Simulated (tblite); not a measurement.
# C5H15NSi2: the cost of one run

The runs use tblite 0.8.0 and PySCF 2.14.0, with density-fitted response routines of our own; the level of theory stands in each step. All values are computed, except where a source is named. Atoms are numbered from 0 throughout.

### 1 The molecule as given

23 atoms, charge 0, multiplicity 1; geometry from: force field or distance geometry start.

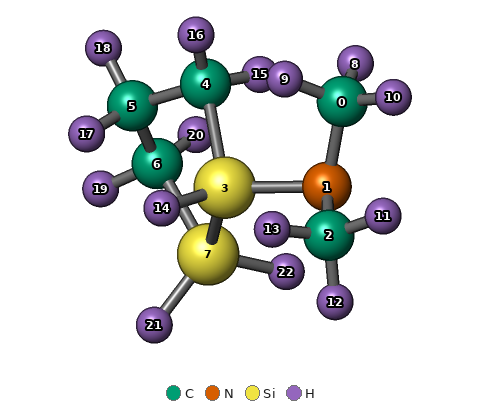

The starting geometry (carbon teal, nitrogen orange, silicon yellow, hydrogen purple), atoms numbered; sticks join atoms by distance.

### 2 Relaxing the molecule with GFN2-xTB

What the job is given:

```
{"job": {"kind": "relax", "xc": "GFN2-xTB", "basis": "xTB"}, "charge": 0, "multiplicity": 1}
C     -2.004200    -1.302600     0.239300
N     -1.591500    -0.275800    -0.726000
C     -2.693500     0.656700    -0.789900
Si    -0.239000     0.564900     0.026600
C      0.731800    -0.728500     1.022600
C      2.034000    -0.007000     1.159500
C      2.719100     0.088200    -0.176200
Si     1.507100     0.912800    -1.348800
H     -1.298400    -2.162900     0.160500
H     -1.926400    -0.841800     1.258500
H     -3.052300    -1.629300     0.084400
H     -3.662200     0.088500    -0.853900
H     -2.616000     1.313000    -1.680400
H     -2.725800     1.330500     0.077000
H     -0.579200     1.736000     0.818800
H      0.859600    -1.585200     0.323100
H      0.244600    -0.992600     1.955200
H      1.790900     0.995900     1.583200
H      2.669800    -0.523900     1.920600
H      3.577700     0.797800    -0.097700
H      3.075500    -0.871900    -0.547600
H      1.781000     2.320500    -1.553000
H      1.392800     0.143700    -2.572600
```

The run is started by

```console
OMP_NUM_THREADS=1 python probes_run.py task.json out
```

One launch serves the whole session: the jobs run in the order shown.

**Question.** How long does this first job take on 1 thread of Arm Neoverse V1, shared host, and how much memory does it need?

About 1.7 s, with a peak of 0.18 GiB.
